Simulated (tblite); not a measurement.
C$_{2}$H$_{8}$Ge$_{3}$: molecular dynamics (part 1 of 3)

C$_{2}$H$_{8}$Ge$_{3}$, computed with GFN2-xTB Langevin dynamics, gas phase (tblite 0.8.0).

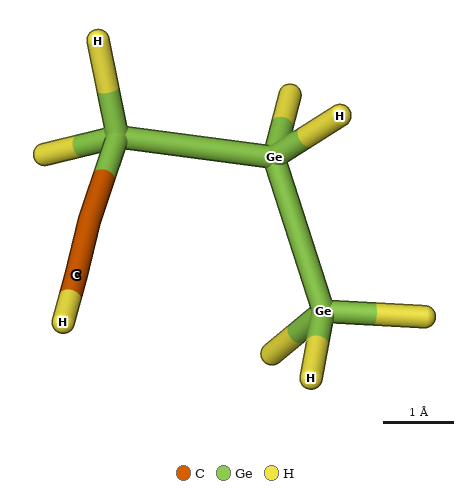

*The input geometry (stick view, seen at a tilt). Sticks mark near contacts.*

## The input
```
{"job": {"kind": "md", "xc": "GFN2-xTB", "basis": "xTB", "temperature": 200, "steps": 2000, "every": 50}, "charge": 0, "multiplicity": 1}
C     -1.468275     0.041454     2.835674
C     -1.611847    -0.152646     1.656882
Ge    -1.740984    -0.409047    -0.220704
Ge     0.156009     0.515959    -1.349046
Ge     2.317395    -0.069409    -0.542349
H     -1.361008     0.201509     3.871240
H     -3.053186     0.211265    -0.633349
H     -1.905879    -1.896735    -0.413883
H      0.063466     0.181217    -2.823156
H      0.029365     2.024007    -1.368838
H      3.425061     0.645634    -1.257489
H      2.631298    -1.529622    -0.684566
H      2.514196     0.236902     0.911857
```

The first line tells a small driver script what to run in tblite; the rest is the geometry in Å.

Launch command:
```bash
OMP_NUM_THREADS=1 python <driver script> task.json out
```

## Log
```
t/fs     T/K      E/eV
    0.0   166.7   -382.55071
   25.0   108.4   -382.25716
   50.0   201.5   -382.31998
   75.0   212.8   -382.21692
  100.0   267.5   -382.16884
  125.0   236.3   -382.04833
  150.0   438.8   -382.06656
  175.0   345.8   -381.81008
  200.0   334.2   -381.92092
  225.0   334.1   -381.98052
  250.0   298.9   -381.92996
  275.0   379.6   -382.02765
  300.0   261.0   -381.98859
  325.0   337.7   -382.14289
  350.0   254.9   -381.97795
  375.0   405.4   -382.01283
  400.0   473.0   -381.66861
  425.0   371.5   -381.63593
  450.0   520.2   -381.75428
  475.0   431.9   -381.67683
  500.0   511.9   -381.90304
  525.0   490.4   -381.79328
  550.0   385.1   -381.80505
  575.0   521.8   -381.99238
  600.0   351.0   -381.78950
  625.0   211.9   -381.76743
  650.0   476.9   -382.03903
  675.0   402.9   -381.79410
  700.0   474.7   -381.75176
  725.0   539.8   -382.04858
  750.0   426.6   -381.84727
  775.0   183.0   -381.65707
  800.0   214.4   -381.98857
  825.0   408.8   -381.92330
  850.0   342.6   -381.94932
  875.0   300.0   -381.85507
  900.0   432.1   -381.95920
  925.0   342.5   -381.68328
  950.0   233.9   -381.81045
  975.0   343.9   -381.85901
 1000.0   380.5   -381.88513
```

## Trajectory as extended XYZ (Å, eV, eV/Å), 41 frames, from step=0 to step=40
```
13
Properties=species:S:1:pos:R:3:forces:R:3 step=0 time_fs=0.0 energy=-382.55071 temperature=166.7
C    -1.4683    0.0415    2.8357    0.0063   0.0005   0.0023
C    -1.6118   -0.1526    1.6569   -0.0078  -0.0019  -0.0044
Ge   -1.7410   -0.4090   -0.2207   -0.0022   0.0082  -0.0026
Ge    0.1560    0.5160   -1.3490    0.0026  -0.0010   0.0028
Ge    2.3174   -0.0694   -0.5423   -0.0020  -0.0001  -0.0006
H    -1.3610    0.2015    3.8712    0.0005   0.0015   0.0075
H    -3.0532    0.2113   -0.6333    0.0046  -0.0038   0.0007
H    -1.9059   -1.8967   -0.4139   -0.0005  -0.0010  -0.0038
H     0.0635    0.1812   -2.8232    0.0016  -0.0036  -0.0017
H     0.0294    2.0240   -1.3688   -0.0048   0.0031   0.0004
H     3.4251    0.6456   -1.2575    0.0018   0.0013  -0.0011
H     2.6313   -1.5296   -0.6846    0.0010   0.0006   0.0029
H     2.5142    0.2369    0.9119   -0.0011  -0.0036  -0.0024
13
Properties=species:S:1:pos:R:3:forces:R:3 step=1 time_fs=25.0 energy=-382.25716 temperature=108.4
C    -1.3894    0.0058    2.8015    0.2169  -0.0729   0.1382
C    -1.6438   -0.1418    1.6419   -0.1786   0.0540  -0.5324
Ge   -1.7436   -0.4022   -0.2176    0.2908  -1.3008  -0.5423
Ge    0.1475    0.5233   -1.3451    0.2527  -0.2616  -0.5492
Ge    2.3060   -0.0721   -0.5377    0.2859  -0.6875  -0.3685
H    -1.0904    0.0550    3.7918    0.0107   0.1517   0.7539
H    -3.1182   -0.0839   -0.7575    0.0009  -0.0444   0.0745
H    -1.4846   -2.0136   -0.3380   -0.4003   1.0367   0.0500
H     0.2074    0.2069   -2.9052   -0.1507   0.1756   0.7966
H     0.2019    2.0223   -1.3005   -0.1152   0.2868  -0.0918
H     3.2784    0.5472   -1.4868    0.1466   0.0665  -0.1801
H     2.7648   -1.5391   -0.5230   -0.2912   0.3736  -0.0524
H     2.8242    0.4134    0.7525   -0.0686   0.2223   0.5035
13
Properties=species:S:1:pos:R:3:forces:R:3 step=2 time_fs=50.0 energy=-382.31998 temperature=201.5
C    -1.2852   -0.0547    2.8225   -0.7240   0.3709  -1.2819
C    -1.6695   -0.0569    1.6651    0.5923  -0.4351   0.5289
Ge   -1.7507   -0.4347   -0.2502    0.0962   0.3310   0.9732
Ge    0.1515    0.5495   -1.3078    0.1732   0.7485   1.1705
Ge    2.3125   -0.0747   -0.5533   -0.0722   0.4240   0.7011
H    -1.1471    0.1530    3.8487    0.0969  -0.1611  -0.0527
H    -3.0866    0.0154   -0.7439   -0.1826   0.1773  -0.0555
H    -1.8229   -1.9298   -0.3516    0.1061  -0.1568  -0.0098
H     0.0564    0.2537   -2.7022   -0.0912  -0.4681  -1.5764
H     0.1208    2.0892   -1.4318   -0.1413  -0.3626   0.2408
H     3.3722    0.4855   -1.4614    0.0466  -0.0599   0.1305
H     2.4823   -1.5559   -0.5128    0.1237  -0.1308   0.0169
H     2.5868    0.4334    0.9027   -0.0239  -0.2772  -0.7857
13
Properties=species:S:1:pos:R:3:forces:R:3 step=3 time_fs=75.0 energy=-382.21692 temperature=212.8
C    -1.3573   -0.0252    2.7952    0.0783  -0.0682  -0.9914
C    -1.5293   -0.0579    1.5952    0.1443  -0.3279   0.9588
Ge   -1.7423   -0.4893   -0.2504    0.1081   0.6663   0.2950
Ge    0.1415    0.5742   -1.2951   -0.2035  -0.6404  -1.2580
Ge    2.3117   -0.0567   -0.5606   -0.5511  -0.2190   0.3749
H    -1.1190    0.0171    3.8178   -0.1146   0.1384   0.1276
H    -2.8754    0.4523   -0.5853   -0.2363  -0.2402  -0.1711
H    -2.1965   -1.9184   -0.2198   -0.0308  -0.0697  -0.1614
H     0.0222    0.4785   -2.9054    0.0118   0.1080   0.8720
H    -0.2796    1.9860   -1.0172    0.2028   0.3113  -0.0036
H     3.5485    0.4814   -1.1266    0.4136   0.2921  -0.3528
H     2.5183   -1.5545   -0.5106   -0.0758   0.2177   0.0778
H     2.2575    0.4690    0.8371    0.2531  -0.1683   0.2320
13
Properties=species:S:1:pos:R:3:forces:R:3 step=4 time_fs=100.0 energy=-382.16884 temperature=267.5
C    -1.3849    0.0079    2.7412   -0.0491   0.0424  -0.3818
C    -1.3755   -0.2437    1.5672   -0.4711  -0.2273   0.0964
Ge   -1.7572   -0.5098   -0.2454    0.3369  -0.5222  -1.5522
Ge    0.1150    0.5905   -1.3082    0.3667   0.6872   0.3678
Ge    2.3190   -0.0275   -0.5258   -0.0297  -0.4092  -0.5520
H    -1.3808    0.3003    3.7322    0.1763   0.1192   0.8394
H    -3.1035    0.0790   -0.6903    0.2196  -0.1607   0.3439
H    -1.7376   -2.0278   -0.7246   -0.1368   0.7221   0.5390
H     0.1705    0.8686   -2.8228   -0.0442  -0.2079   0.2852
H     0.1259    2.0532   -0.8031   -0.2654  -0.1466  -0.1470
H     3.3812    0.6283   -1.3853   -0.0769  -0.1156   0.0671
H     2.4385   -1.5140   -0.8305    0.2279   0.1281   0.0663
H     2.8895    0.0807    0.8618   -0.2541   0.0905   0.0278
13
Properties=species:S:1:pos:R:3:forces:R:3 step=5 time_fs=125.0 energy=-382.04833 temperature=236.3
C    -1.2598    0.0867    2.7560    0.5103   0.0416   1.1630
C    -1.4243   -0.4066    1.6650   -0.0192   0.5827  -0.5989
Ge   -1.7671   -0.5058   -0.2805    0.2252  -0.9191   1.6207
Ge    0.0952    0.6158   -1.2814    0.2281  -0.4426   1.0030
Ge    2.3349   -0.0382   -0.5456   -0.3845   0.5627   0.2061
H    -1.0133    0.3623    3.7966   -0.4604  -0.4008  -1.4476
H    -3.2537   -0.3884   -0.1705   -0.2791   0.4511  -0.4190
H    -1.6920   -2.0255   -0.4360    0.1642   0.0732  -0.2255
H     0.0878    0.4776   -2.7380   -0.0582  -0.0569  -0.8574
H    -0.1132    2.0760   -1.0523    0.0604   0.3178   0.0166
H     3.0620    0.9827   -1.3795    0.3094   0.0732   0.1685
H     2.9266   -1.3145   -1.0178   -0.0741  -0.3180  -0.0679
H     2.7716    0.1067    0.9241   -0.2220   0.0351  -0.5616
13
Properties=species:S:1:pos:R:3:forces:R:3 step=6 time_fs=150.0 energy=-382.06656 temperature=438.8
C    -1.0936    0.0202    2.6532   -0.7176  -0.5958  -1.9187
C    -1.5027   -0.3062    1.5600    0.1604   0.2939   1.5163
Ge   -1.7672   -0.5539   -0.2533    0.0924   1.9609  -0.9594
Ge    0.0753    0.6299   -1.2332    0.5695  -0.0328  -1.1759
Ge    2.3352   -0.0165   -0.5727   -0.0051   1.0629  -0.4874
H    -0.8027    0.2217    3.6079    0.4256   0.3311   1.3853
H    -2.9279    0.2490   -0.8554   -0.0235  -0.4656   0.4353
H    -1.7855   -1.9296   -0.6348   -0.1691  -1.2916  -0.2703
H    -0.0141    0.2682   -2.7847    0.0522   0.0923   0.5841
H    -0.0046    2.1898   -1.4471   -0.0069  -0.6168   0.3342
H     3.4651    0.9342   -1.0500   -0.4387  -0.4667  -0.0061
H     2.8626   -1.3956   -0.6606    0.0343  -0.3338  -0.2282
H     2.4163    0.2413    0.8670    0.0265   0.0620   0.7909
13
Properties=species:S:1:pos:R:3:forces:R:3 step=7 time_fs=175.0 energy=-381.81008 temperature=345.8
C    -1.0297   -0.0921    2.6331    0.4313   0.0939   1.7816
C    -1.6222   -0.1619    1.5918    0.1347  -0.4137  -0.8405
Ge   -1.7634   -0.5481   -0.2859   -1.9029  -0.8759   0.2228
Ge    0.1014    0.6122   -1.2394    0.5321  -1.0819  -1.4979
Ge    2.3249    0.0108   -0.5465   -1.1299  -1.2875   1.2416
H    -0.6922   -0.0231    3.6630   -0.2938   0.0420  -0.9694
H    -3.3451   -0.1557   -0.5387    1.0352   0.1150  -0.1208
H    -2.0662   -2.1979   -0.4502    0.6118   1.1050   0.1588
H     0.0551    0.3877   -2.9051   -0.0165   0.3222   1.1793
H    -0.0035    2.0537   -1.0282   -0.3456   0.9758  -0.0064
H     3.5061    0.5421   -1.1897    0.7060   0.3777  -0.4230
H     2.3706   -1.5413   -0.6925    0.2094   0.6231   0.0333
H     2.4882    0.1840    1.0036    0.0281   0.0043  -0.7592
13
Properties=species:S:1:pos:R:3:forces:R:3 step=8 time_fs=200.0 energy=-381.92092 temperature=334.2
C    -1.1024   -0.1182    2.6955   -0.9080  -0.0552  -2.3480
C    -1.5814   -0.1571    1.5819    0.1878  -0.3577   0.0792
Ge   -1.7878   -0.5726   -0.2964    2.6749  -0.3683   0.9338
Ge    0.1309    0.5983   -1.2532   -0.9046   0.2672   0.8821
Ge    2.3110    0.0318   -0.5216    0.1535   0.9218  -1.7887
H    -0.6956    0.0916    3.5993    0.5410   0.2309   1.6520
H    -2.9410   -0.0309   -0.9127   -1.6135   0.2275  -0.4847
H    -1.4322   -2.0666   -0.3511   -0.6432   0.2539  -0.0440
H    -0.0248    0.9747   -2.6762    0.1755  -0.2609  -0.6399
H    -0.2465    2.0067   -0.8008    0.2751   0.0415   0.2462
H     3.2495    0.8099   -1.5376   -0.3514  -0.5165   0.6721
H     2.5326   -1.3885   -0.8331    0.2381  -0.4516   0.1182
H     2.7648    0.4071    0.8030    0.1748   0.0675   0.7216
13
Properties=species:S:1:pos:R:3:forces:R:3 step=9 time_fs=225.0 energy=-381.98052 temperature=334.1
C    -1.2290   -0.0314    2.6139    0.8938   0.7087   4.5087
C    -1.6206   -0.1953    1.5107   -0.6981  -0.5288  -1.5772
Ge   -1.7599   -0.5982   -0.2969   -0.7480   1.7787  -1.0193
Ge    0.1156    0.6023   -1.2130    0.3411  -0.3135   0.6487
Ge    2.3254    0.0471   -0.5425    0.1366  -0.7225   1.1230
H    -1.0443    0.1438    3.7086   -0.2228  -0.2680  -2.0225
H    -3.1833   -0.1909   -0.8246    0.6251   0.2190   0.2835
H    -1.8856   -1.9861   -0.5803    0.2779  -1.6916  -0.0735
H     0.2453    0.5680   -2.6746   -0.1936   0.1691  -0.7698
H     0.2478    2.0493   -0.7846   -0.3919   0.0126  -0.1667
H     3.2502    0.9038   -1.2602    0.5404   0.6503  -0.5791
H     3.0865   -1.2922   -0.6380   -0.4606   0.2934   0.0945
H     2.5810    0.5316    0.9076   -0.0998  -0.3074  -0.4503
13
Properties=species:S:1:pos:R:3:forces:R:3 step=10 time_fs=250.0 energy=-381.92996 temperature=298.9
C    -1.3341    0.0802    2.7670   -0.9572  -1.2456  -4.2240
C    -1.6251   -0.2563    1.6319    0.2988   0.2303   0.3407
Ge   -1.7718   -0.5923   -0.3273    0.1053  -1.0433   1.6310
Ge    0.1296    0.5925   -1.1876   -0.5525  -0.1473  -1.3171
Ge    2.3588    0.0456   -0.5834   -0.2227   0.4364   0.1810
H    -1.1430    0.4011    3.6828    0.5528   0.8443   2.8198
H    -3.0977    0.1033   -0.6598    0.0560  -0.2972  -0.0904
H    -1.8725   -2.3359   -0.3493   -0.0427   1.5111  -0.1531
H    -0.1195    0.4626   -2.7756    0.2948   0.1325   0.7011
H    -0.2996    2.0450   -1.0090    0.2006  -0.0101   0.0574
H     3.4599    0.9381   -1.0746   -0.0432  -0.1060  -0.1346
H     2.6741   -1.3781   -0.8197    0.1583  -0.2321  -0.1066
H     2.3594    0.2468    0.8880    0.1519  -0.0731   0.2947
13
Properties=species:S:1:pos:R:3:forces:R:3 step=11 time_fs=275.0 energy=-382.02765 temperature=379.6
C    -1.3901    0.0386    2.7044    0.6301   0.5660   2.9150
C    -1.5736   -0.3332    1.5856   -0.4743  -0.2147  -0.8844
Ge   -1.7869   -0.5495   -0.2745   -0.3026  -0.4794  -1.2279
Ge    0.1106    0.5851   -1.2014    0.7974   1.0618   0.3123
Ge    2.3738    0.0290   -0.5890    0.5282  -0.2263  -1.1498
H    -1.1741    0.2658    3.7742   -0.3948  -0.3299  -1.7728
H    -3.0426    0.1821   -0.9231    0.4160  -0.4814   0.5984
H    -1.8532   -2.1213   -0.6752   -0.0346   1.0082   0.3584
H     0.3338    0.6025   -2.7063   -0.2787  -0.0396  -0.0394
H     0.0856    2.1862   -0.9047   -0.2237  -0.9176  -0.1802
H     3.4201    0.9304   -1.3379   -0.5461  -0.2771   0.3930
H     2.6853   -1.3095   -1.3272   -0.0710   0.3560   0.3794
H     2.9945   -0.1540    0.7511   -0.0459  -0.0261   0.2981
13
Properties=species:S:1:pos:R:3:forces:R:3 step=12 time_fs=300.0 energy=-381.98859 temperature=261.0
C    -1.3363    0.0112    2.7226   -0.3533  -0.4683  -1.8222
C    -1.6035   -0.3244    1.5970    0.1038   0.0318   0.4889
Ge   -1.8034   -0.4994   -0.2578    0.4283   2.2800   0.2984
Ge    0.1315    0.5975   -1.2139   -0.4148  -1.0806   0.0934
Ge    2.3796   -0.0330   -0.6036   -0.3202   1.0224  -0.1314
H    -1.0912    0.3092    3.6539    0.3779   0.4582   1.9030
H    -3.2271   -0.1627   -0.4714   -0.3950   0.7121  -0.1922
H    -1.9619   -1.8281   -0.5917    0.1384  -3.0432  -0.5676
H     0.0026    0.3553   -2.7117    0.1301   0.1293   0.0440
H    -0.1064    2.0412   -1.0485    0.0896   0.6189   0.0063
H     2.9791    1.2113   -1.2390    0.3028  -0.1808   0.1375
H     2.9438   -1.1382   -1.3952    0.1215  -0.3949  -0.1208
H     2.9455   -0.0584    0.7929   -0.2091  -0.0850  -0.1374
13
Properties=species:S:1:pos:R:3:forces:R:3 step=13 time_fs=325.0 energy=-382.14289 temperature=337.7
C    -1.2788   -0.0329    2.8383   -0.4775  -0.5326  -0.1128
C    -1.5980   -0.2600    1.6818    0.1698   0.4429   0.6477
Ge   -1.8247   -0.4499   -0.2688    1.4795  -0.0837   1.3639
Ge    0.1440    0.5907   -1.2111    0.1431  -0.2730  -0.7381
Ge    2.3709   -0.0621   -0.6382   -0.6569  -1.2509   0.8569
H    -1.1325   -0.0003    3.9316   -0.0916   0.0861  -1.6079
H    -3.0822    0.1301   -0.7833   -0.4350  -0.0568  -0.0174
H    -1.5965   -1.9480   -0.4085   -0.4202   0.1579  -0.1769
H     0.1087    0.3313   -2.7347   -0.1003  -0.0320   0.1938
H     0.1064    2.0783   -1.2997   -0.1007   0.4300   0.1461
H     3.5723    0.7555   -0.8151    0.3810   0.3512  -0.2072
H     2.6897   -1.5010   -1.0838   -0.0046   0.5132  -0.1651
H     2.3382   -0.3727    0.8611    0.1135   0.2478  -0.1828
```

Run time: the tblite run behind this (13 atoms in its input) took 36 s of wall time on one thread (processor not recorded).
